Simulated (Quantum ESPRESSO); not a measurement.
# Band gap under strain: honeycomb ZnO monolayer

Runs of a honeycomb ZnO monolayer, by PBE in Quantum ESPRESSO; each point is a run of its own.

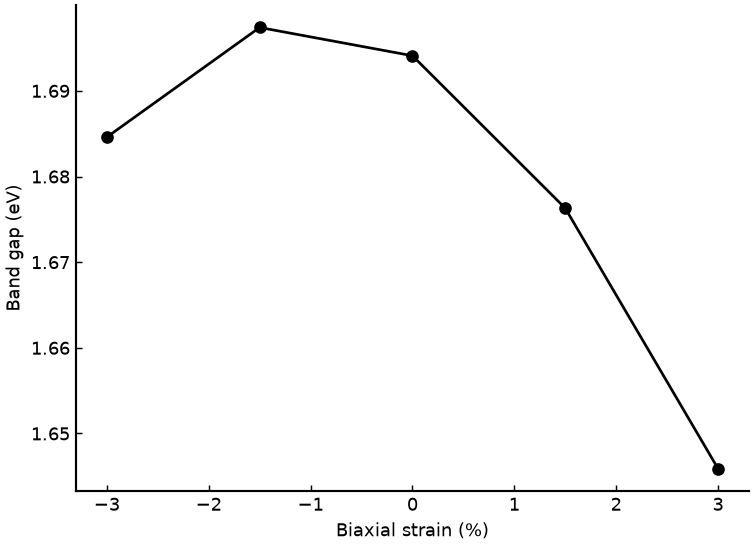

The gap is 1.69 eV in the starting cell, from which the strain counts, 1.68 eV at −3 % and 1.65 eV at +3 %. It is widest at -1.5 %. The gaps are taken between the mesh's k-points, so a finer mesh can make them a little smaller.

Unless a measurement is named, the values are calculated.

Cost of the run (Quantum ESPRESSO, whole script of 5 runs, PBE, ZnO, k-mesh 12×12×1, cutoff 40 Ry): 92 s of wall time on 2 MPI ranks of Intel Xeon Platinum 8488C (Sapphire Rapids), shared host.

[This study's Quantum ESPRESSO runs used version 7.5.]
